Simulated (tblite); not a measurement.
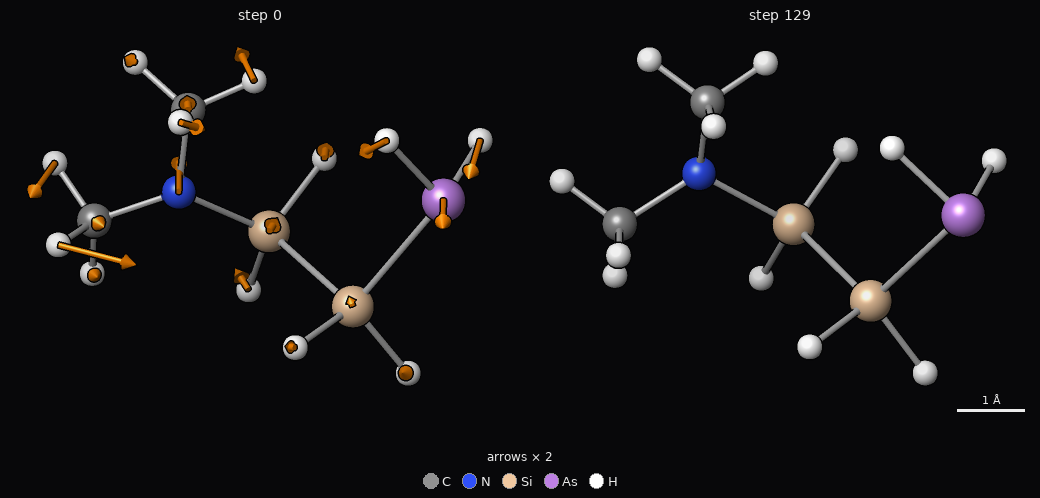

The structure of C₂H₁₂AsNSi₂ before (left) and after (right) a relaxation, at one scale. The orange arrows give the displacements, 2 times their true length.

A ball-and-stick model, seen at a tilt.

Level of theory: GFN2-xTB geometry optimisation, gas phase (tblite). 

### Summarise the run.

Over 129 geometry steps the energy falls by 25.4 kcal/mol. The largest move after the best rigid fit is that of an H atom, 0.67 Å. Largest moves by element: H 0.67 Å, N 0.54 Å, As 0.45 Å, Si 0.20 Å, C 0.20 Å. Near-neighbour distances that change, for instance: Si–Si 2.252 → 2.333 Å, As–H 1.568 → 1.503 Å, C–N 1.408 → 1.440 Å, C–H 1.121 → 1.093 Å. Bond angles that change, for instance: H–As–H 107.8° → 89.2°, Si–As–H 109.6° → 92.6°, Si–As–H 107.1° → 92.5°. The run took 3.6 s on 1 thread of Intel(R) Xeon(R) Processor @ 2.50GHz, with other jobs on the host.
